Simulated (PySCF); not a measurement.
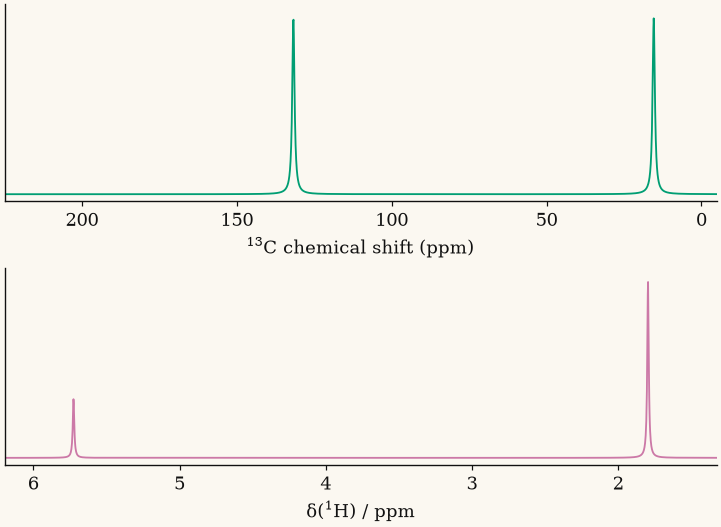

GIAO shifts, PBE0/pcSseg-1, PySCF 2.14.0, at a GFN2-xTB geometry (no frequency check), against TMS for ¹³C and TMS for ¹H computed at the same level. Gas phase, fully decoupled, line heights follow the number of nuclei, widths are arbitrary (no quadrupolar broadening); values of one conformer, averaged over methyl-type rotors and exact or near symmetry.

Question: Which structure fits the spectrum?
A. C₅H₅F, SMILES FC1=CC=CC1
B. C₈H₁₀, SMILES CC#CCC#CCC
C. C₄H₈, SMILES C/C=C\C
D. C₅H₆F₃N₂⁺, SMILES C[n+]1cc[nH]c1C(F)(F)F

Answer: C. Its ¹³C signals: 131.8 (2 C), 15.4 (2 C) ppm. Its ¹H signals: 5.73 (2 H), 1.80 (6 H) ppm.

Note: the tight-binding geometry is rougher than a DFT one and adds to the error.

Run times: 4 timed runs behind this (PBE0/pcSseg-1 NMR shielding; inputs of 11 to 18 atoms) took 4.9 to 35 s of wall time each, on one thread of Arm Neoverse V1 or Arm Neoverse V2. The hosts were shared, so the times are rough.
